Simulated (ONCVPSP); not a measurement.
# An ONCV potential for Se, from input to tests

Aim: build the potential from the settings below, then test how well it stands in for the atom: other configurations, scattering, ghost states and the plane-wave cutoff that it needs.

Method: ONCVPSP 4.0.1.1 (patched build), PBE, scalar-relativistic.

**1. Settings**

The settings as typed:

- element: selenium (Se, Z = 34)
- type: optimised norm-conserving Vanderbilt (ONCV)
- frozen core: [Ar]
- valence charge: 16
- reference configuration: 3d10 4s2 4p4
- partial waves: 4s: rc 1.55 bohr, ncon 4, nbas 7, qcut 3.3 1/bohr, 2 projectors, debl 2.1 Ha; 4p: rc 1.75 bohr, ncon 5, nbas 8, qcut 5.1 1/bohr, 2 projectors, debl 3.1 Ha; 3d: rc 1.05 bohr, ncon 3, nbas 7, qcut 16.4 1/bohr, 1 projector
- local potential: polynomial inside 0.90 bohr (lpopt 5, dvloc0 6 Ha)
- core correction: Teter function, fcfact 2.25, rcfact 1.55

**2. Generation**

Input file Se.dat:

```
# ATOM AND REFERENCE CONFIGURATION
# atsym  z   nc   nv     iexc    psfile
  Se 34.00    5    3        4      upf
#
#   n    l    f
    1    0    2.00
    2    0    2.00
    2    1    6.00
    3    0    2.00
    3    1    6.00
    3    2   10.00
    4    0    2.00
    4    1    4.00
#
# PSEUDOPOTENTIAL AND OPTIMIZATION
# lmax
    2
#
#   l,   rc,      ep,       ncon, nbas, qcut
    0    1.55    0.00    4    7    3.30
    1    1.75    0.00    5    8    5.10
    2    1.05    0.00    3    7   16.40
#
# LOCAL POTENTIAL
# lloc, lpopt,  rc(5),   dvloc0
    4    5    0.90    6.00
#
# VANDERBILT-KLEINMAN-BYLANDER PROJECTORs
# l, nproj, debl
    0    2    2.10
    1    2    3.10
    2    1    3.50
#
# MODEL CORE CHARGE
# icmod, fcfact, rcfact
    3    2.25    1.55
#
# LOG DERIVATIVE ANALYSIS
# epsh1, epsh2, depsh
   -3.00    5.00    0.02
#
# OUTPUT GRID
# rlmax, drl
    6.00    0.01
#
# TEST CONFIGURATIONS
# ncnf
    4
# nvcnf
#   n    l    f
    3
    3    2   10.00
    4    0    2.00
    4    1    3.00
#
    3
    3    2   10.00
    4    0    2.00
    4    1    2.00
#
    3
    3    2   10.00
    4    0    2.00
    4    1    1.00
#
    3
    3    2    9.00
    4    0    2.00
    4    1    4.00
#
```

On the command line:

```bash
$ oncvpsp.x < Se.dat > Se.out
```

What the program wrote to Se.out (without the consistency checks and plot data):

```text
ONCVPSP  (Optimized Norm-Conservinng Vanderbilt PSeudopotential)
scalar-relativistic version 4.0.1.1, modified

#   n    l    f        energy (Ha)
    1    0    2.00    -4.5955541E+02
    2    0    2.00    -5.9063462E+01
    2    1    6.00    -5.1949331E+01
    3    0    2.00    -7.8464607E+00
    3    1    6.00    -5.6219110E+00
    3    2   10.00    -1.9523039E+00
    4    0    2.00    -6.3530042E-01
    4    1    4.00    -2.3929200E-01

Reference configufation results
  iterations    24
  all-electron total energy (Ha)   -2.42996348D+03

Begin loop to  construct optimized pseudo wave functions
and semi-local pseudopoentials for all angular momenta

   Wellstate for l =  0  n =  6
     eigenvalue =   1.4647
     asymptotic potential =   1.9647
     half-point radius =  4.3120

Calculating optimized projector #   1

 for l=   0

    Fraction of norm inside rc  0.396448
    Optimizing pswf for qcut=   3.31 a_B^-1,  ecut=   5.48 Ha
    Residual kinetic energy error=  3.11D-02 Ha

    Energy error per electron        Cutoff
         Ha          eV             Ha
         0.01000     0.27211       10.94
         0.00100     0.02721       41.22
         0.00010     0.00272       50.71
         0.00001     0.00027       66.41

Calculating optimized projector #   2

 for l=   0

    Fraction of norm inside rc  0.083863
    Optimizing pswf for qcut=   3.31 a_B^-1,  ecut=   5.48 Ha
    Residual kinetic energy error=  3.92D-02 Ha

    Energy error per electron        Cutoff
         Ha          eV             Ha
         0.01000     0.27211        7.77
         0.00100     0.02721       23.85
         0.00010     0.00272       62.71
         0.00001     0.00027       76.33

   Wellstate for l =  1  n =  6
     eigenvalue =   2.8607
     asymptotic potential =   3.3607
     half-point radius =  3.3960

Calculating optimized projector #   1

 for l=   1

    Fraction of norm inside rc  0.310887
    Optimizing pswf for qcut=   5.11 a_B^-1,  ecut=  13.06 Ha
    Residual kinetic energy error=  2.49D-04 Ha

    Energy error per electron        Cutoff
         Ha          eV             Ha
         0.01000     0.27211        3.14
         0.00100     0.02721       10.66
         0.00010     0.00272       16.04
         0.00001     0.00027       44.35

Calculating optimized projector #   2

 for l=   1

    Fraction of norm inside rc  0.112882
    Optimizing pswf for qcut=   5.11 a_B^-1,  ecut=  13.06 Ha
    Residual kinetic energy error=  2.14D-03 Ha

    Energy error per electron        Cutoff
         Ha          eV             Ha
         0.01000     0.27211        9.75
         0.00100     0.02721       27.12
         0.00010     0.00272       77.63
         0.00001     0.00027       88.42

Calculating optimized projector #   1

 for l=   2

    Fraction of norm inside rc  0.902633
    Optimizing pswf for qcut=  16.40 a_B^-1,  ecut= 134.53 Ha
    Residual kinetic energy error=  6.26D-07 Ha

    Energy error per electron        Cutoff
         Ha          eV             Ha
         0.01000     0.27211       88.71
         0.00100     0.02721      103.10
         0.00010     0.00272      114.27
         0.00001     0.00027      123.69

Construct Vanderbilt / Kleinmman-Bylander projectors

B matrix Hermiticity error, ll=   0
   1   2   -1.3875E-04

  Orthonormal projector coefficients  1.0810E+01  2.4626E+00

B matrix Hermiticity error, ll=   1
   1   2   -1.9131E-04

  Orthonormal projector coefficients  6.9604E+00  1.0225E+00

Model core correction analysis
  based on d2Exc/dn_idn_j

d2excae - all-electron derivatives

   -3.850248D-02   -5.797026D-03   -3.022863D-03
   -5.796781D-03   -3.067197D-02   -2.425275D-02
   -3.022811D-03   -2.425274D-02   -2.415246D-02

d2excps - pseudofunction derivatives with no core correction

   -5.953920D-02   -6.546104D-03   -2.929902D-03
   -6.545804D-03   -3.143882D-02   -2.474680D-02
   -2.929876D-03   -2.474710D-02   -2.439390D-02

rms 2nd derivative error    7.030237E-03

rmatch, rhocmatch    0.4198   89.6187

Teter function model core charge with specified parameters

d2excps - pseudofunction derivatives with core correction

   -4.979081D-02   -6.326041D-03   -2.893538D-03
   -6.325717D-03   -3.140783D-02   -2.473305D-02
   -2.893505D-03   -2.473335D-02   -2.438724D-02

rms 2nd derivative error    3.787080E-03

Pseudoatom total energy -127.689319

Diagnostic tests using Vanderbilt-Kleinman-Bylander pseudopotentials
  1 or more projectors used as specified by nproj input data

   l    rcore       rmatch      e in        delta e   norm test  slope test

   0   1.5559148   1.6031557  -0.6353004  -0.0000051   1.0000449   1.0000835
   0   1.5559148   1.6031557   1.4646996  -0.0000004   1.0003291   1.0003291

   1   1.7536601   1.8069050  -0.2392920  -0.0000003   1.0000286   0.9989258
   1   1.7536601   1.8069050   2.8607080   0.0000114   1.0003044   1.0003044

   2   1.0546711   1.0866932  -1.9523039  -0.0000182   0.9999846   1.0000171

 Testing for bound ghosts
   n   l    E NL Schr. Eq   E Basis Diag.   E Cutoff

   1   0       -0.635305       -0.631146     77.14

   2   1       -0.239292       -0.228419     97.83

   3   2       -1.952322       -1.952079    166.44

 Testing for highly-localized positive-energy ghosts
       l    <radius>/rc     E Basis Diag.   E Cutoff

       0        0.239281        2.883484     77.14  WARNING - GHOST(+)

Test configuration 0

   n   l     f        eae           eps        diff
   1   0  2.0000 -459.55540933
   2   0  2.0000  -59.06346228
   2   1  6.0000  -51.94933099
   3   0  2.0000   -7.84646070
   3   1  6.0000   -5.62191104
   3   2 10.0000   -1.95230395   -1.95232214   -1.82D-05
   4   0  2.0000   -0.63530042   -0.63530550   -5.08D-06
   4   1  4.0000   -0.23929200   -0.23929228   -2.79D-07

    Total energies and differences
      AE_ref= -2.42996348D+03  AE_tst= -2.42996348D+03  dif=  0.00D+00
      PS_ref= -1.27689319D+02  PS_tst= -1.27689319D+02  dif=  1.13D-11
      PSP excitation error= -1.13D-11

Test configuration 1

   n   l     f        eae           eps        diff
   1   0  2.0000 -459.94626711
   2   0  2.0000  -59.45124352
   2   1  6.0000  -52.33751397
   3   0  2.0000   -8.23244357
   3   1  6.0000   -6.00783338
   3   2 10.0000   -2.33760164   -2.33497684    2.62D-03
   4   0  2.0000   -0.98705246   -0.98697371    7.88D-05
   4   1  3.0000   -0.56618812   -0.56618991   -1.78D-06

    Total energies and differences
      AE_ref= -2.42996348D+03  AE_tst= -2.42956493D+03  dif=  3.99D-01
      PS_ref= -1.27689319D+02  PS_tst= -1.27290703D+02  dif=  3.99D-01
      PSP excitation error= -6.61D-05

Test configuration 2

   n   l     f        eae           eps        diff
   1   0  2.0000 -460.40626776
   2   0  2.0000  -59.90500246
   2   1  6.0000  -52.79205652
   3   0  2.0000   -8.68249154
   3   1  6.0000   -6.45771085
   3   2 10.0000   -2.78616712   -2.77901306    7.15D-03
   4   0  2.0000   -1.38307407   -1.38276534    3.09D-04
   4   1  2.0000   -0.93578866   -0.93569634    9.23D-05

    Total energies and differences
      AE_ref= -2.42996348D+03  AE_tst= -2.42881713D+03  dif=  1.15D+00
      PS_ref= -1.27689319D+02  PS_tst= -1.26542822D+02  dif=  1.15D+00
      PSP excitation error= -1.54D-04

Test configuration 3

   n   l     f        eae           eps        diff
   1   0  2.0000 -460.92534538
   2   0  2.0000  -60.41417354
   2   1  6.0000  -53.30244946
   3   0  2.0000   -9.18567668
   3   1  6.0000   -6.96057891
   3   2 10.0000   -3.28692252   -3.27312760    1.38D-02
   4   0  2.0000   -1.81255605   -1.81159077    9.65D-04
   4   1  1.0000   -1.33821102   -1.33765174    5.59D-04

    Total energies and differences
      AE_ref= -2.42996348D+03  AE_tst= -2.42768273D+03  dif=  2.28D+00
      PS_ref= -1.27689319D+02  PS_tst= -1.25408516D+02  dif=  2.28D+00
      PSP excitation error= -5.71D-05

Test configuration 4

   n   l     f        eae           eps        diff
   1   0  2.0000 -460.48206780
   2   0  2.0000  -60.04330479
   2   1  6.0000  -52.92534320
   3   0  2.0000   -8.69605416
   3   1  6.0000   -6.46268524
   3   2  9.0000   -2.78063887   -2.81221484   -3.16D-02
   4   0  2.0000   -1.08828825   -1.08932733   -1.04D-03
   4   1  4.0000   -0.63421875   -0.63026135    3.96D-03

    Total energies and differences
      AE_ref= -2.42996348D+03  AE_tst= -2.42760819D+03  dif=  2.36D+00
      PS_ref= -1.27689319D+02  PS_tst= -1.25317205D+02  dif=  2.37D+00
      PSP excitation error= -1.68D-02
```

It took 4.2 s on 1 thread of Neoverse-N1, shared host.

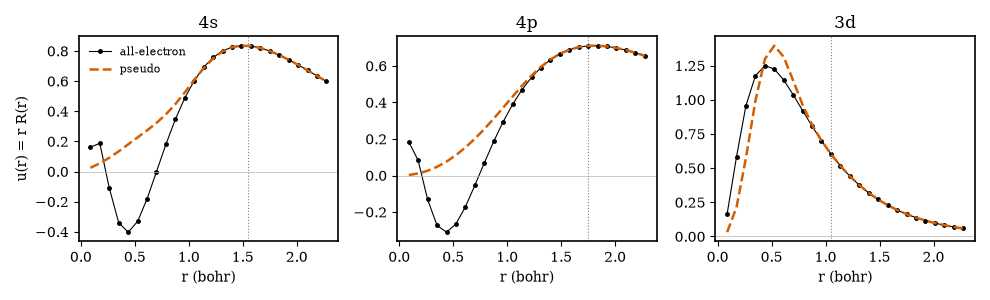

Bound waves of the atom and their pseudo partners (4s, 4p, 3d), with the matching radii dotted. The curves join 26 sampled radii, too few to resolve the innermost nodes.

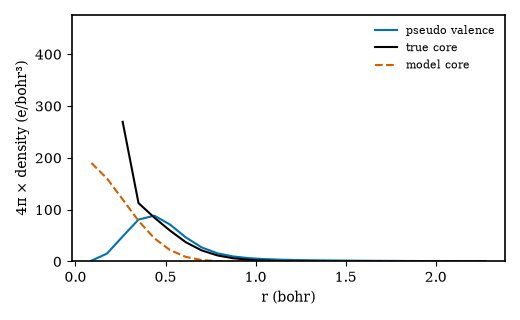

Valence density, true core and model core. The true core is left out near the nucleus, where the program caps it.

**3. Transferability, from the output's test configurations**

The tests as a table, with energies relative to 3d10 4s2 4p4.

| valence configuration | charge | ΔE all-electron (eV) | error AE − PS (meV) |
| --- | --- | --- | --- |
| 3d10 4s2 4p3 | +1 | 10.845 | -1.8 |
| 3d10 4s2 4p2 | +2 | 31.194 | -4.2 |
| 3d10 4s2 4p1 | +3 | 62.062 | -1.6 |
| 3d9 4s2 4p4 | +1 | 64.091 | -457 |

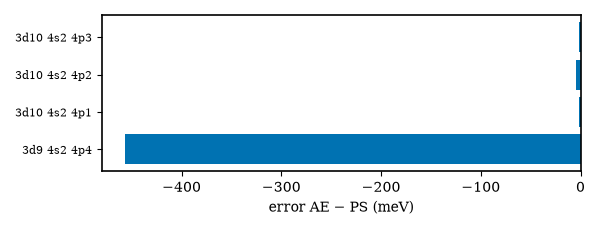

Error of the potential in each test configuration.

**4. Scattering by logarithmic derivatives**

Taken from the files of the generation run. The phase is arctan(r·R′/R) of the radial function R, unwrapped, with energies in Ha. A pole is an energy at which the radial function vanishes at the test radius. The pseudo phase is shifted by a multiple of π to meet the all-electron one at the reference energy. Levels narrower than the energy grid can be missing from the poles. The last column is the largest difference on the grid between −0.5 and +0.5 Ha.

| channel | radius (bohr) | reference (Ha) | poles AE | poles PS | window around the reference with phases within 0.05 rad (Ha) | largest difference near zero (rad) |
| --- | --- | --- | --- | --- | --- | --- |
| s | 1.57 | -0.64 | 2.37 | 2.35, 2.93 | below 2.8 | 0.000 |
| p | 1.77 | -0.24 | 2.09 | 2.08 | below 4.7 | 0.000 |
| d | 1.07 | -1.95 | -1.07 | -1.04 | below 0.9 | 0.031 |

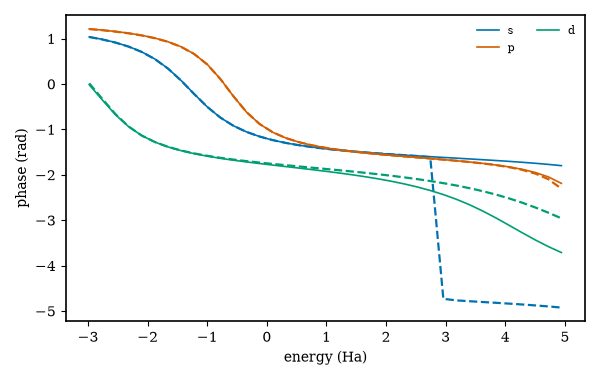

All-electron (solid) and pseudo (dashed) phases against energy.

**5. Convergence and ghost test**

From the same output: the cutoffs (Ha) at which the residual kinetic energy of the hardest occupied pseudo-wave falls to 1 and 0.1 mHa per electron are 103 Ha and 114 Ha.

The program's own ghost test: no bound ghost flagged; GHOST(+) flagged for s at 78.5 eV.

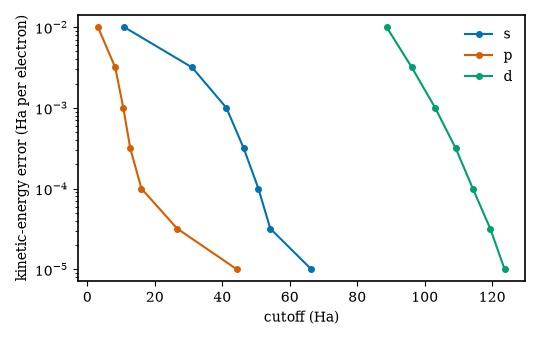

Convergence profile of the first projector's wave in each channel.

**6. Outcome**

```
                                                quantity                      value
  cutoffs for 1 and 0.1 mHa per electron, occupied waves          103 Ha and 114 Ha
                                            bound ghosts                 none found
                                          GHOST(+) flags                 s at 78 eV
                            largest test error (AE − PS)  -457 meV, for 3d9 4s2 4p4
largest phase difference near zero energy, channels read                  0.031 rad
 rms error of d²Exc/dn², without and with the model core          7.03 and 3.79 mHa
```

**Reading.** The worst unpolarised test, 3d9 4s2 4p4, is off by 457 meV on 64.1 eV; by total energies transferability rates as poor. That test lies far up in energy; among those under 40 eV, nearer to bonding, the largest error is 4.2 meV. The potential is very hard: the looser tolerance needs 103 Ha. At the looser tolerance the 3d wave is the slowest; 4s needs 41 Ha. No bound ghost shows below the valence levels. Near zero energy the largest phase difference among the channels read is 0.03 rad, in the d channel. The program also flags highly localised states, GHOST(+) (s). These are tests on the free atom; a crystal test is still owed.
